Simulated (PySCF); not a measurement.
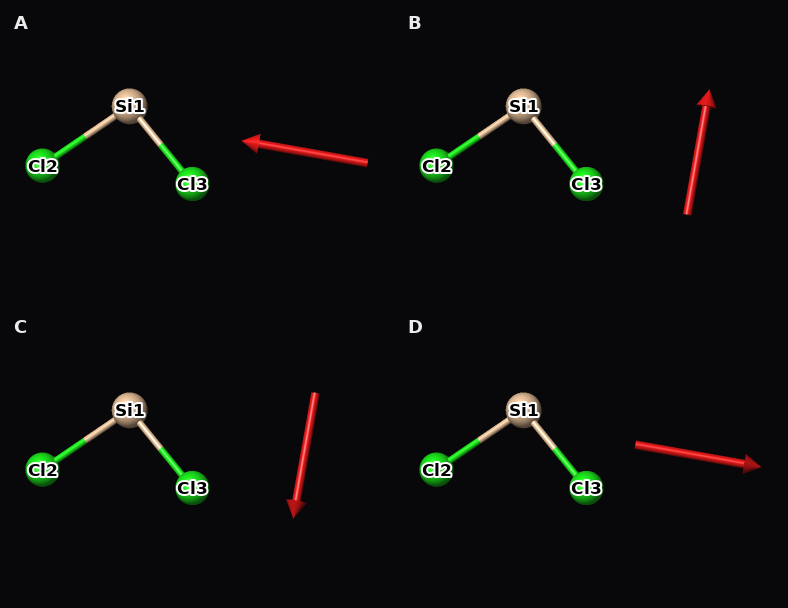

The same molecule four times, each with an arrow. Computed geometry: PBE0/def2-TZVP optimisation. Level of theory: RKS-based PBE0, Si def2-TZVP, Cl def2-TZVP; non-relativistic; density fitting (PySCF 2.14.0).

Which arrow points along the dipole moment, from the negative to the positive end?

Answer. B. The dipole moment is 0.87 D; it points from the side of Cl2, Cl3 to the side of Si1 (the outermost atoms at the two ends).

Time and hardware: the PySCF run behind this (3 atoms in its input) needed 9.5 s (wall time) on 4 threads (processor not recorded).
